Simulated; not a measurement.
## Run report: SiNH$_{7}$O, geometry relaxation (part 1 of 2)

SiNH$_{7}$O, computed with RHF/def2-SVP.

The input holds or restrains some coordinates. It belongs to a series of runs on one base structure; here: pulled along the bonds that form and break, towards end B. Figures and captions count atoms from 1; the log counts them from 0 in places.

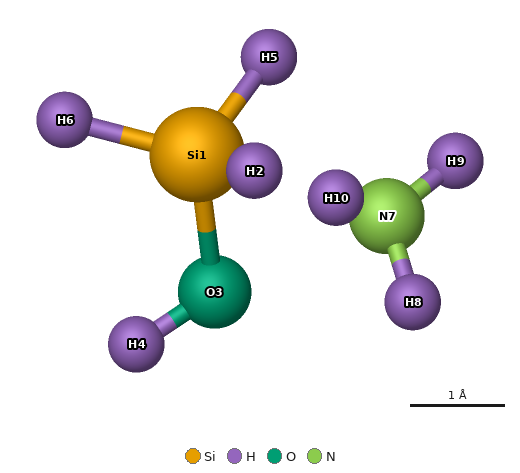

**Figure 1.** The structure as given in the input (ball-and-stick view, seen at a tilt; atoms are numbered from 1 in the order of the input). Bond lengths as drawn: H–N 1.06 Å, H–O 1.01 Å, H–Si 1.46 Å and O–Si 1.68 Å.

The input
```yaml
crystal:
  periodic: [false, false, false]
  atoms:
    - { symbol: Si, position_ang: [0.0, 0.0, 0.0] }
    - { symbol: H, position_ang: [0.0, 0.0, 1.81] }
    - { symbol: O, position_ang: [1.5842, 0.0, -0.5594] }
    - { symbol: H, position_ang: [1.9006, -0.9521, -0.6761] }
    - { symbol: H, position_ang: [-0.6877, 1.1914, -0.4862] }
    - { symbol: H, position_ang: [-0.6877, -1.1914, -0.4862] }
    - { symbol: "N", position_ang: [1.1118, 1.6767, 0.6685] }
    - { symbol: H, position_ang: [1.9684, 1.5363, 1.2769] }
    - { symbol: H, position_ang: [0.8112, 2.6555, 0.3943] }
    - { symbol: H, position_ang: [0.5486, 0.8273, 1.7642] }
basis:
  gaussian: { orbitals: def2-SVP }
hamiltonian:
  xc: hf
relax:
  f_tol: 0.15
  max_steps: 25
  restrain:
    - { distance: [0, 6], at: 1.82, k: 30.0 }
    - { distance: [9, 1], at: 0.66, k: 30.0 }
    - { distance: [0, 1], at: 2.66, k: 30.0 }
    - { distance: [9, 6], at: 2.26, k: 30.0 }
```

Hardware: 2 threads of Arm Neoverse V2, 24 GiB of memory available, shared host.

Command:
```bash
dft run input.yaml --threads 2 --pin off --max-ram 3072MiB --backend cpu --events-out ev --progress --plain --runs-dir out
```

Output
```
The last accepted step is kept in [file] (removed where the run ends without a failure and the disk answers)
Engine: dft, aarch64-unknown-linux-gnu
Functional definition: HF
  exchange = exact_x
  correlation = 0
861 factors; integrals over basis functions are off by at most 3.6e-4 eV
mean field evaluation 1: about -11476.3642 eV, gradient 4.7e1 eV
mean field evaluation 2: about -11476.4133 eV, gradient 4.7e1 eV
mean field evaluation 4: about -11481.3836 eV, gradient 3.2e0 eV
mean field evaluation 8: about -11481.4318 eV, gradient 3.3e-1 eV
mean field -11481.43275156 eV, -421.9348712251 hartree, gradient 2.5e-5 eV, S^2 0.000000; 0 other end points of the search recorded, 0 dependent functions left out
the calculation of the forces begins
reference -11481.43275156 eV, -421.9348712251 hartree; 18, 18 occupied and 63, 63 virtual orbitals, 861 factors
relax step   1: F+E_penalty+E_count = -11481.43275156 eV  Δ(F+E_penalty+E_count) = +0.000e0 eV  max|allowed force component| = 7.184e0 eV/Å  E_restraint = 22.60400162 eV  max|allowed force component, restraints' pulls added| = 2.405e1 eV/Å  Δτ_max = 0.0000 Å  (37 SCF iters, accepted)
  distance Si 0 - N 6 = 2.1200 Å
  distance H 9 - H 1 = 0.9937 Å
  distance Si 0 - H 1 = 1.8100 Å
  distance H 9 - N 6 = 1.4964 Å
these checks for a lower state are left out or cut short: starts, cluster_reference, orbital_swaps, neighbouring_geometries, increment
861 factors; integrals over basis functions are off by at most 4.7e-4 eV
mean field evaluation 16: about -11481.8548 eV, gradient 5.9e-2 eV
mean field -11481.90971540 eV, -421.9523993230 hartree, gradient 1.1e-5 eV, S^2 0.000000; 0 other end points of the search recorded, 0 dependent functions left out
[... from here on the field's lines of each further geometry are left out, up to the last ...]
relax step   2: F+E_penalty+E_count = -11481.90971540 eV  Δ(F+E_penalty+E_count) = -4.770e-1 eV  max|allowed force component| = 4.901e0 eV/Å  E_restraint = 9.26638157 eV  max|allowed force component, restraints' pulls added| = 1.508e1 eV/Å  Δτ_max = 0.1948 Å  (40 SCF iters, accepted)
relax step   3: F+E_penalty+E_count = -11482.97688907 eV  Δ(F+E_penalty+E_count) = -1.067e0 eV  max|allowed force component| = 2.915e0 eV/Å  E_restraint = 1.96535442 eV  max|allowed force component, restraints' pulls added| = 8.545e0 eV/Å  Δτ_max = 0.1948 Å  (39 SCF iters, accepted)
relax step   4: F+E_penalty+E_count = -11485.12990870 eV  Δ(F+E_penalty+E_count) = -2.153e0 eV  max|allowed force component| = 2.607e0 eV/Å  E_restraint = 0.01407937 eV  max|allowed force component, restraints' pulls added| = 2.003e0 eV/Å  Δτ_max = 0.1916 Å  (31 SCF iters, accepted)
relax step   5: F+E_penalty+E_count = -11485.95015030 eV  Δ(F+E_penalty+E_count) = -8.202e-1 eV  max|allowed force component| = 1.625e0 eV/Å  E_restraint = 0.08411083 eV  max|allowed force component, restraints' pulls added| = 9.823e-1 eV/Å  Δτ_max = 0.1948 Å  (30 SCF iters, accepted)
relax step   6: F+E_penalty+E_count = -11486.46536445 eV  Δ(F+E_penalty+E_count) = -5.152e-1 eV  max|allowed force component| = 1.441e0 eV/Å  E_restraint = 0.10419437 eV  max|allowed force component, restraints' pulls added| = 1.231e0 eV/Å  Δτ_max = 0.1950 Å  (30 SCF iters, accepted)
relax step   7: F+E_penalty+E_count = -11486.85320489 eV  Δ(F+E_penalty+E_count) = -3.878e-1 eV  max|allowed force component| = 1.331e0 eV/Å  E_restraint = 0.11566054 eV  max|allowed force component, restraints' pulls added| = 1.048e0 eV/Å  Δτ_max = 0.1950 Å  (28 SCF iters, accepted)
relax step   8: F+E_penalty+E_count = -11487.07650091 eV  Δ(F+E_penalty+E_count) = -2.233e-1 eV  max|allowed force component| = 1.711e0 eV/Å  E_restraint = 0.10763415 eV  max|allowed force component, restraints' pulls added| = 6.236e-1 eV/Å  Δτ_max = 0.2000 Å  (29 SCF iters, accepted)
relax step   9: F+E_penalty+E_count = -11487.12125336 eV  Δ(F+E_penalty+E_count) = -4.475e-2 eV  max|allowed force component| = 1.410e0 eV/Å  E_restraint = 0.09277189 eV  max|allowed force component, restraints' pulls added| = 4.235e-1 eV/Å  Δτ_max = 0.2000 Å  (30 SCF iters, accepted)
relax step  10: F+E_penalty+E_count = -11487.17374464 eV  Δ(F+E_penalty+E_count) = -5.249e-2 eV  max|allowed force component| = 1.195e0 eV/Å  E_restraint = 0.12650101 eV  max|allowed force component, restraints' pulls added| = 1.429e0 eV/Å  Δτ_max = 0.1967 Å  (30 SCF iters, accepted)
relax step  11: F+E_penalty+E_count = -11487.19867283 eV  Δ(F+E_penalty+E_count) = -2.493e-2 eV  max|allowed force component| = 1.133e0 eV/Å  E_restraint = 0.09844203 eV  max|allowed force component, restraints' pulls added| = 8.507e-1 eV/Å  Δτ_max = 0.1993 Å  (30 SCF iters, accepted)
relax step  12: F+E_penalty+E_count = -11487.21624272 eV  Δ(F+E_penalty+E_count) = -1.757e-2 eV  max|allowed force component| = 1.481e0 eV/Å  E_restraint = 0.07737911 eV  max|allowed force component, restraints' pulls added| = 1.707e-1 eV/Å  Δτ_max = 0.2000 Å  (29 SCF iters, accepted)
relax step  13: F+E_penalty+E_count = -11487.19778208 eV  Δ(F+E_penalty+E_count) = +1.846e-2 eV  max|allowed force component| = 2.060e0 eV/Å  E_restraint = 0.05753391 eV  max|allowed force component, restraints' pulls added| = 8.830e-1 eV/Å  Δτ_max = 0.1338 Å  (29 SCF iters, accepted)
relax step  14: F+E_penalty+E_count = -11487.20171944 eV  Δ(F+E_penalty+E_count) = -3.937e-3 eV  max|allowed force component| = 1.977e0 eV/Å  E_restraint = 0.06020941 eV  max|allowed force component, restraints' pulls added| = 7.440e-1 eV/Å  Δτ_max = 0.0305 Å  (30 SCF iters, accepted)
the calculation of the forces begins
reference -11487.22247229 eV, -422.1476395375 hartree; 18, 18 occupied and 63, 63 virtual orbitals, 861 factors
relax step  15: F+E_penalty+E_count = -11487.22247229 eV  Δ(F+E_penalty+E_count) = -2.075e-2 eV  max|allowed force component| = 1.473e0 eV/Å  E_restraint = 0.07240616 eV  max|allowed force component, restraints' pulls added| = 7.112e-2 eV/Å  Δτ_max = 0.0649 Å  (30 SCF iters, accepted)
```

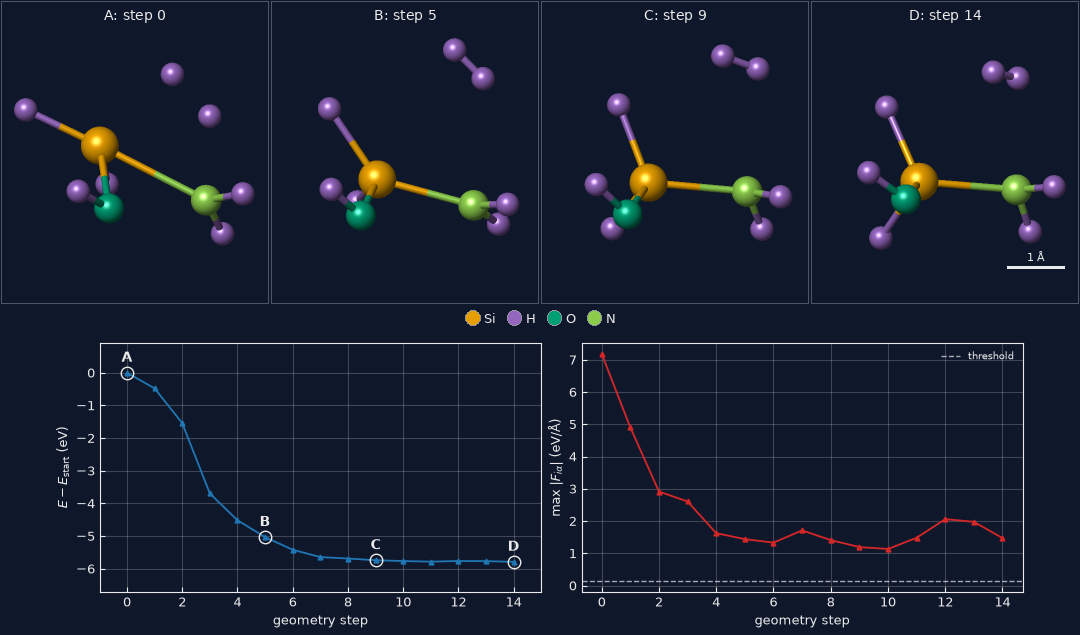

**Figure 2.** Frames of the restrained relaxation (ball-and-stick view, seen at a tilt) above the curves, on which the letters mark them (the first geometry is step 0 here and step 1 in the log).

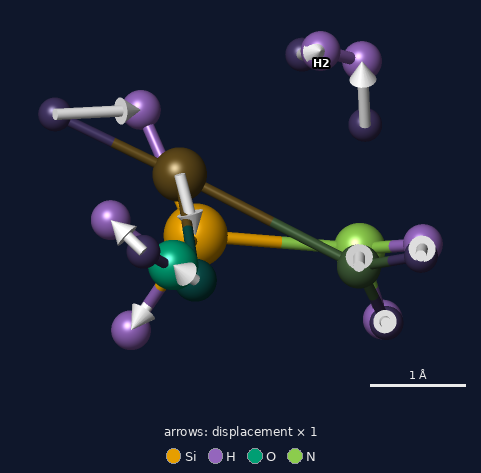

**Figure 3.** Start (faint) and end (solid) with the displacements as white arrows, at true length (ball-and-stick view, seen at a tilt). The two geometries are laid on each other by the best rigid fit. After 14 geometry steps the energy has fallen by 5.790 eV. Largest force component: 7.2 eV/Å at the start, 1.5 eV/Å at the end. The atom that moves furthest after the best rigid fit is H5 (1.19 Å). By element the largest moves are H 1.19 Å, Si 0.67 Å, N 0.54 Å, O 0.37 Å. Among the contacts that change: Si1–N7 2.120 → 1.775 Å, H2–H10 0.994 → 0.710 Å, O3–H4 1.010 → 0.943 Å, N7–H8 1.060 → 1.002 Å. New bonds form: H2–H10 (0.99 → 0.71 Å). Among the angles that change: H6–Si1–N7 176.5° → 113.9°, O3–Si1–N7 67.1° → 109.8°, H5–Si1–N7 72.9° → 105.4°. (Atoms are counted from 1 in the order of the input.)

```
  distance Si 0 - N 6 = 1.7750 Å
  distance H 9 - H 1 = 0.7100 Å
  distance Si 0 - H 1 = 2.6720 Å
  distance H 9 - N 6 = 2.2726 Å
861 factors; integrals over basis functions are off by at most 3.4e-4 eV
mean field -11487.22247229 eV, -422.1476395375 hartree, gradient 1.8e-5 eV, S^2 0.000000; 1 other end points of the search recorded, 0 dependent functions left out
the calculation of the forces begins
reference -11487.22247229 eV, -422.1476395375 hartree; 18, 18 occupied and 63, 63 virtual orbitals, 861 factors
Total energy: -11487.22247229 eV, -422.1476395375 hartree
Atom 0 at     0.265501     0.532935    -0.340577 Å, force     0.252590     1.225075     0.495821 eV/Å
Atom 1 at     0.820929    -0.485731     2.066321 Å, force     0.529844    -1.473389    -0.077380 eV/Å
Atom 2 at     1.594962    -0.418549    -0.576816 Å, force     0.004303     0.026851     0.018246 eV/Å
Atom 3 at     1.499403    -1.351892    -0.671141 Å, force    -0.013040    -0.022951    -0.015172 eV/Å
Atom 4 at    -0.178246     1.173820    -1.599273 Å, force    -0.009111    -0.026148    -0.028258 eV/Å
Atom 5 at    -0.841509    -0.315933     0.140315 Å, force    -0.001939    -0.030276     0.033443 eV/Å
Atom 6 at     0.671644     1.870542     0.753268 Å, force    -0.282995    -0.753701    -1.087533 eV/Å
Atom 7 at     1.484842     1.787173     1.331929 Å, force    -0.008893     0.003250     0.009001 eV/Å
Atom 8 at     0.630413     2.787833     0.350086 Å, force     0.009349     0.004756     0.004318 eV/Å
Atom 9 at     0.601460     0.163503     2.251887 Å, force    -0.480110     1.046533     0.647514 eV/Å
Dipole moment:     0.038559    -0.105938    -0.012275 e Å
```

Trajectory as extended XYZ (Å, eV, eV/Å), 15 frames, from step=1 to step=15
```
10
Properties=species:S:1:pos:R:3:forces:R:3 step=1 energy=-11481.43275
Si    0.0000    0.0000    0.0000    3.1050   3.7038   0.4955
H     0.0000    0.0000    1.8100   -0.6246  -1.4256  -0.9872
O     1.5842    0.0000   -0.5594    0.5891  -7.1839  -1.2774
H     1.9006   -0.9521   -0.6761   -0.6043   2.5607  -0.3552
H    -0.6877    1.1914   -0.4862   -1.4275  -0.5436  -0.0917
H    -0.6877   -1.1914   -0.4862   -0.1231  -0.7457   0.4785
N     1.1118    1.6767    0.6685   -0.8632   1.4901   5.1364
H     1.9684    1.5363    1.2769   -0.8921   1.3678  -2.2393
H     0.8112    2.6555    0.3943    0.9844  -1.7109   1.5964
H     0.5486    0.8273    1.7642   -0.1436   2.4873  -2.7561
```

Cost: the run behind this (10 atoms in its input) needed 11 s of wall time on 2 threads of Arm Neoverse V2. The machine was shared, and the program was a development build.
